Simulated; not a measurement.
**AsPb$_{2}$: density, localisation and related maps**

```cif
data_structure
_symmetry_space_group_name_H-M 'P 1'
_symmetry_Int_Tables_number 1
_cell_length_a 7.4020
_cell_length_b 7.4020
_cell_length_c 6.3193
_cell_angle_alpha 90.000
_cell_angle_beta 90.000
_cell_angle_gamma 90.000
_cell_volume 346.23
loop_
_atom_site_label
_atom_site_type_symbol
_atom_site_fract_x
_atom_site_fract_y
_atom_site_fract_z
_atom_site_occupancy
As1 As 0.00000 0.00000 0.25000 1
As2 As 0.50000 0.50000 0.75000 1
As3 As 0.00000 0.00000 0.75000 1
As4 As 0.50000 0.50000 0.25000 1
Pb1 Pb 0.16230 0.66230 0.00000 1
Pb2 Pb 0.66230 0.16230 0.50000 1
Pb3 Pb 0.33770 0.16230 0.00000 1
Pb4 Pb 0.83770 0.66230 0.50000 1
Pb5 Pb 0.83770 0.33770 0.00000 1
Pb6 Pb 0.33770 0.83770 0.50000 1
Pb7 Pb 0.16230 0.33770 0.50000 1
Pb8 Pb 0.66230 0.83770 0.00000 1
```

Space group I4/mcm; a structure generated by program, which may or may not match a known phase.

Method: DFT PBE, scalar-relativistic, plane waves, PAW.

In a PAW calculation such maps are meaningful between the atoms, not at the nuclei.

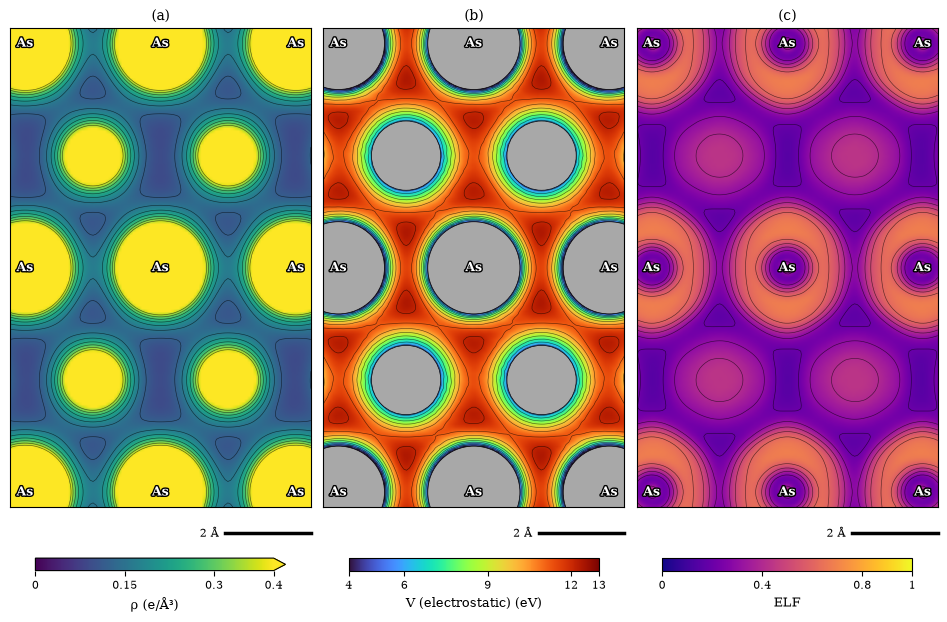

Figure 1. (a) valence pseudo-density; (b) electrostatic potential (local pseudopotential plus Hartree) felt by an electron; (c) electron localisation function on the (11̄0) plane of the conventional cell. Grey discs cover the atomic cores in the potential map.

> Interpret the plot.

- The plane passes through As nuclei.
- Atoms just off the plane (Pb, 0.9 Å away) can leave unmarked features too.
- Between the atoms the lowest density in this plane is 0.09 e/Å³.
- Outside the cores the potential energy rises away from the atoms and is highest about 1.8 Å from the nearest atoms; its zero is arbitrary.

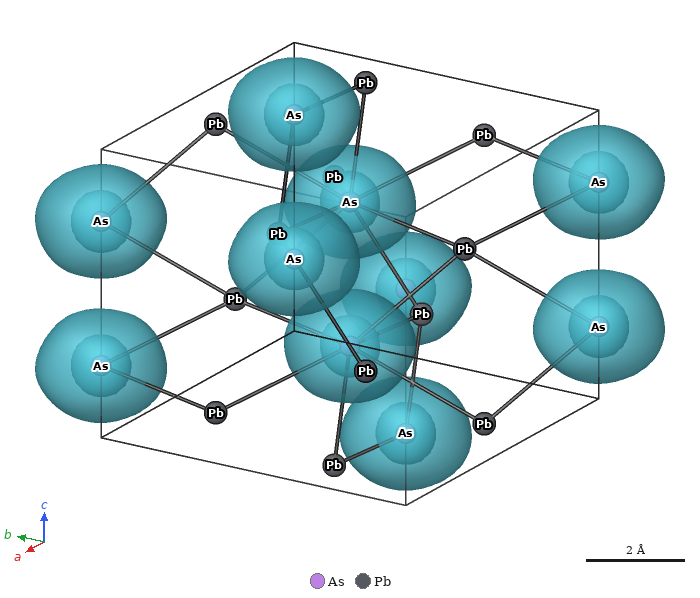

Figure 2. Isosurface of the ELF at 0.55 (cyan), seen at an oblique angle. Only the valence region is drawn (cores and ρ < 0.01 e/Å³ removed). Sticks mark near contacts.

> Where are the electrons localised?

The surface consists of four regions wrapped around As (the valence shell of each), counted in one cell of 12 atoms. Any copies at cell faces, edges or corners count once. Profiles from the grid: As–Pb (3.19 Å): the ELF is about 0.25 at the midpoint.

> Metal or insulator at this level of theory?

It is gapless in this calculation (a metal or semimetal).

The PBE cell relaxation behind this (6 atoms in its input) took 2.7 min of wall time on one thread of Intel Xeon at 2.8 GHz (Skylake/Cascade Lake), with a peak memory of 0.75 GiB. Command: `dft run input.yaml --threads 1 --pin off --max-ram 2560MiB --backend cpu --events-out ev --progress --plain --runs-dir out`. The host was shared, so the time is rough. The program was a development build.
